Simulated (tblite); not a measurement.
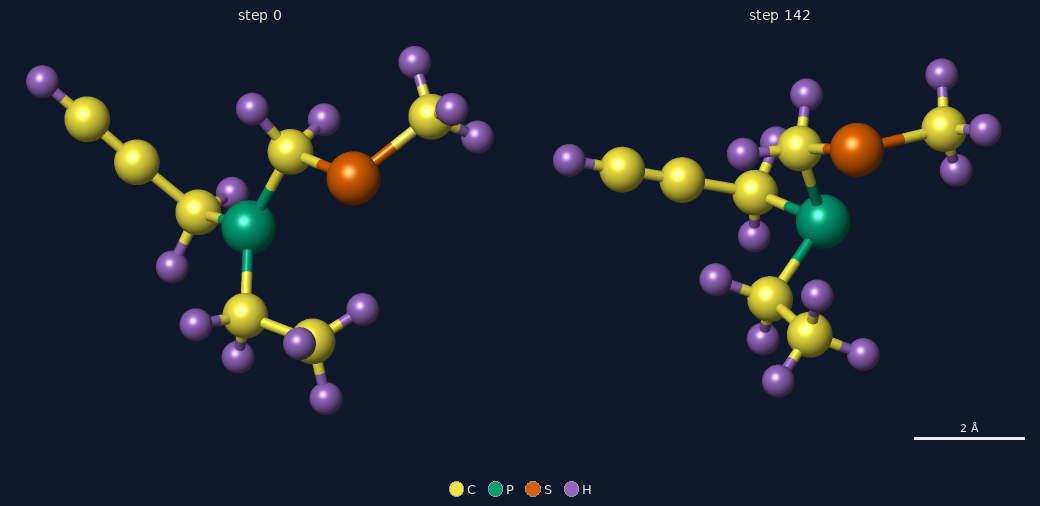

The structure of C7H13PS before (left) and after (right) a relaxation, at one scale.

A ball-and-stick model, seen at a tilt.

Level of theory: GFN2-xTB geometry optimisation, gas phase in tblite. 

> What changed between the two?

After 142 geometry steps the energy has fallen by 300.6 kJ/mol. The atom that moves furthest after the best rigid fit is an H atom (1.64 Å). By element the largest moves are H 1.64 Å, C 1.11 Å, P 1.02 Å, S 0.69 Å. Some distances before and after: C–P 1.793 → 1.878 Å, C–P 1.782 → 1.861 Å, C–H 1.150 → 1.095 Å, C–H 1.130 → 1.093 Å. Bond angles that change, for instance: C–P–C 120.3° → 96.2°, C–P–C 118.9° → 98.1°, C–P–C 120.1° → 99.6°. Groups turn about C–S by about 80°, C–C by about 45°, C–S by about 35°.
